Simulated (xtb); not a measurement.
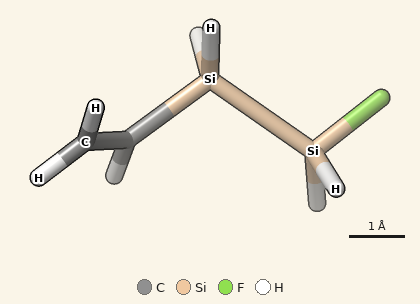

The structure as given in the input (stick view, seen at a tilt). Bond lengths as drawn: C–C 1.32 Å, C–H 1.08 Å, C–Si 1.88 Å, F–Si 1.62 Å, H–Si 1.46 to 1.47 Å and Si–Si 2.31 Å.

**Frequency calculation, with input and output: C₂H₇FSi₂ (part 1 of 2)**

The run: frequency calculation of C₂H₇FSi₂, SMILES C=C[SiH2][SiH2]F. Method and program: GFN2-xTB (xtb 6.7.1 later snapshot).

The geometry was optimised with GFN2-xTB.

### The input (struc.xyz)
```
12

C      0.15960     0.02681     2.36201
C     -0.55908     0.19636     1.26391
Si     0.10558     0.85575    -0.36922
Si    -0.01094    -0.81224    -1.96044
F      0.44495    -0.16357    -3.36964
H     -0.25488    -0.36011     3.28115
H      1.20880     0.27334     2.39158
H     -1.61056    -0.06725     1.29847
H     -0.71022     2.03070    -0.72294
H      1.47292     1.34708    -0.13994
H      0.91067    -1.93712    -1.81927
H     -1.33886    -1.33474    -2.27617
```

Run on 1 thread of Arm Neoverse N1, 24 GiB of memory available, shared host.

Launch command:
```bash
xtb struc.xyz --ptb --hess --raman | tee out.txt
```

### Output
```
* xtb version 6.7.1
   ID    Z sym.   atoms
    1    6 C      1, 2
    2   14 Si     3, 4
    3    9 F      5
    4    1 H      6-12

           -------------------------------------------------
          |                Calculation Setup                |
           -------------------------------------------------

          program call               : xtb struc.xyz --ptb --hess --raman
          coordinate file            : struc.xyz
          omp threads                :                     1

           -------------------------------------------------
          |                 G F N 2 - x T B                 |
           -------------------------------------------------

      * Hamiltonian:
        H0-scaling (s, p, d)           1.850000    2.230000    2.230000
        zeta-weighting                 0.500000
      * Dispersion:
        s8                             2.700000
        a1                             0.520000
        a2                             5.000000
        s9                             5.000000
      * Repulsion:
        kExp                           1.500000    1.000000
        rExp                           1.000000
      * Coulomb:
        alpha                          2.000000
        third order                    shell-resolved
        anisotropic                    true
        a3                             3.000000
        a5                             4.000000
        cn-shift                       1.200000
        cn-exp                         4.000000
        max-rad                        5.000000

          ...................................................
          :                      SETUP                      :
          :.................................................:
          :  # basis functions                  39          :
          :  # atomic orbitals                  37          :
          :  # shells                           19          :
          :  # electrons                        30          :
          :  max. iterations                   250          :
          :  Hamiltonian                  GFN2-xTB          :
          :  restarted?                      false          :
          :  GBSA solvation                  false          :
          :  PC potential                    false          :
          :  electronic temp.          300.0000000     K    :
          :  accuracy                    1.0000000          :
          :  -> integral cutoff          0.2500000E+02      :
          :  -> integral neglect         0.1000000E-07      :
          :  -> SCF convergence          0.1000000E-05 Eh   :
          :  -> wf. convergence          0.1000000E-03 e    :
          :  Broyden damping             0.4000000          :
          :  net charge                          0          :
          :  unpaired electrons                  0          :
          ...................................................

 iter      E             dE          RMSdq      gap      omega  full diag
   1    -16.1500820 -0.161501E+02  0.598E+00    3.74       0.0  T
   2    -16.2209753 -0.708934E-01  0.320E+00    3.85       1.0  T
   3    -16.2237829 -0.280752E-02  0.205E+00    3.68       1.0  T
   4    -16.2246727 -0.889834E-03  0.110E+00    3.79       1.0  T
   5    -16.2217518  0.292087E-02  0.783E-01    3.84       1.0  T
   6    -16.2252995 -0.354768E-02  0.257E-01    3.80       1.0  T
   7    -16.2253752 -0.757297E-04  0.139E-01    3.82       1.0  T
   8    -16.2253743  0.943303E-06  0.411E-02    3.82       1.0  T
   9    -16.2253790 -0.475465E-05  0.207E-02    3.83       1.4  T
  10    -16.2253794 -0.369053E-06  0.651E-03    3.83       4.4  T
  11    -16.2253795 -0.488867E-07  0.232E-03    3.83      12.4  T
  12    -16.2253795 -0.351597E-08  0.110E-03    3.83      26.2  T
  13    -16.2253795 -0.172738E-08  0.359E-04    3.83      80.4  T
  14    -16.2253795 -0.512905E-10  0.870E-05    3.83     331.7  T

   *** convergence criteria satisfied after 14 iterations ***

         #    Occupation            Energy/Eh            Energy/eV
      -------------------------------------------------------------
         1        2.0000           -0.8433805             -22.9496
       ...           ...                  ...                  ...
         9        2.0000           -0.4933109             -13.4237
        10        2.0000           -0.4592073             -12.4957
        11        2.0000           -0.4336987             -11.8015
        12        2.0000           -0.4281964             -11.6518
        13        2.0000           -0.4185143             -11.3884
        14        2.0000           -0.4027278             -10.9588
        15        2.0000           -0.3737348             -10.1698 (HOMO)
        16                         -0.2330296              -6.3411 (LUMO)
        17                         -0.2111243              -5.7450
        18                         -0.2069231              -5.6307
        19                         -0.1694604              -4.6113
        20                         -0.1649723              -4.4891
       ...                                ...                  ...
        37                          0.9358965              25.4670
      -------------------------------------------------------------
                  HL-Gap            0.1407052 Eh            3.8288 eV
             Fermi-level           -0.3033822 Eh           -8.2554 eV

 SCC (total)                   0 d,  0 h,  0 min,  0.011 sec
 SCC setup                      ...        0 min,  0.000 sec (  0.964%)
 Dispersion                     ...        0 min,  0.000 sec (  0.510%)
 classical contributions        ...        0 min,  0.000 sec (  0.107%)
 integral evaluation            ...        0 min,  0.001 sec ( 11.625%)
 iterations                     ...        0 min,  0.007 sec ( 60.893%)
 molecular gradient             ...        0 min,  0.003 sec ( 25.036%)
 printout                       ...        0 min,  0.000 sec (  0.719%)

         :::::::::::::::::::::::::::::::::::::::::::::::::::::
         ::                     SUMMARY                     ::
         :::::::::::::::::::::::::::::::::::::::::::::::::::::
         :: total energy             -16.052298667093 Eh    ::
         :: gradient norm              0.000067340064 Eh/a0 ::
         :: HOMO-LUMO gap              3.828782472208 eV    ::
         ::.................................................::
         :: SCC energy               -16.225367320401 Eh    ::
         :: -> isotropic ES            0.034054756135 Eh    ::
         :: -> anisotropic ES          0.001157294908 Eh    ::
         :: -> anisotropic XC          0.007679149162 Eh    ::
         :: -> dispersion             -0.007493489630 Eh    ::
         :: repulsion energy           0.173068653308 Eh    ::
         :: add. restraining           0.000000000000 Eh    ::
         :: total charge              -0.000000000000 e     ::
         :::::::::::::::::::::::::::::::::::::::::::::::::::::

           -------------------------------------------------
          |                Numerical Hessian                |
           -------------------------------------------------
step length          :   0.00500
SCC accuracy         :   0.30000
Hessian scale factor :   1.00000
frozen atoms in %    :   0.00000    0
RMS gradient         :   0.00007
estimated CPU  time      0.01 min
Hessian matrix computed using GFN2-xTB.

           -------------------------------------------------
          |                      P T B                      |
           -------------------------------------------------

                              @@@ @

Calculating vibrational intensities using PTB ...
estimated CPU  time      0.07 min
... done.

writing file <hessian>, containing the non-mass-weighted Hessian matrix in atomic units (Eₕ/Bohr²).

 projected vibrational frequencies (cm⁻¹)
eigval :       -0.00    -0.00    -0.00    -0.00     0.00     0.00
eigval :       19.37    45.36   108.69   165.17   279.88   356.56
eigval :      430.52   466.84   492.69   583.23   597.41   665.53
eigval :      709.29   738.74   781.68   800.43   816.33   916.89
eigval :     1004.56  1028.54  1276.87  1422.51  1667.44  2169.28
eigval :     2191.28  2253.32  2279.27  3017.00  3069.63  3099.01
           -------------------------------------------------
          |                Property Printout                |
           -------------------------------------------------

    * Orbital Energies and Occupations

         #    Occupation            Energy/Eh            Energy/eV
      -------------------------------------------------------------
         1        2.0000           -0.8433808             -22.9496
       ...           ...                  ...                  ...
         3        2.0000           -0.6364678             -17.3192
         4        2.0000           -0.6011107             -16.3571
         5        2.0000           -0.5398494             -14.6901
         6        2.0000           -0.5038520             -13.7105
         7        2.0000           -0.5033600             -13.6971
         8        2.0000           -0.4967177             -13.5164
         9        2.0000           -0.4933110             -13.4237
        10        2.0000           -0.4592072             -12.4957
        11        2.0000           -0.4336988             -11.8015
        12        2.0000           -0.4281964             -11.6518
        13        2.0000           -0.4185142             -11.3884
        14        2.0000           -0.4027277             -10.9588
        15        2.0000           -0.3737349             -10.1698 (HOMO)
        16                         -0.2330295              -6.3411 (LUMO)
        17                         -0.2111245              -5.7450
        18                         -0.2069232              -5.6307
        19                         -0.1694604              -4.6113
        20                         -0.1649727              -4.4891
        21                         -0.1321480              -3.5959
        22                         -0.1189754              -3.2375
        23                         -0.0599041              -1.6301
        24                         -0.0408517              -1.1116
        25                         -0.0216995              -0.5905
        26                          0.0367928               1.0012
       ...                                ...                  ...
        37                          0.9358961              25.4670
      -------------------------------------------------------------
                  HL-Gap            0.1407054 Eh            3.8288 eV
             Fermi-level           -0.3033822 Eh           -8.2555 eV

     #   Z          covCN         q      C6AA      α(0)
     1   6          2.849    -0.079    29.963     8.971
     2   6          2.783    -0.148    31.798     9.236
     3  14          3.669     0.379   100.389    19.201
     4  14          3.486     0.458   102.209    19.595
     5   9          0.705    -0.301    12.344     4.149
     6   1          0.926     0.031     2.567     2.506
     7   1          0.926     0.026     2.640     2.541
     8   1          0.925     0.019     2.745     2.591
     9   1          0.915    -0.096     5.432     3.645
    10   1          0.916    -0.098     5.507     3.670
    11   1          0.919    -0.096     5.412     3.638
    12   1          0.919    -0.096     5.423     3.642

 Mol. C6AA /au·bohr⁶  :       2353.016664
 Mol. C8AA /au·bohr⁸  :      84933.926967
 Mol. α(0) /au        :         83.385766

Wiberg/Mayer (AO) data.
largest (>0.10) Wiberg bond orders for each atom

 ---------------------------------------------------------------------------
     #   Z sym  total        # sym  WBO       # sym  WBO       # sym  WBO
```

Run time: the xtb run behind this (12 atoms in its input) needed 5 s of wall time on one thread of Arm Neoverse N1. The machine was shared with other jobs.
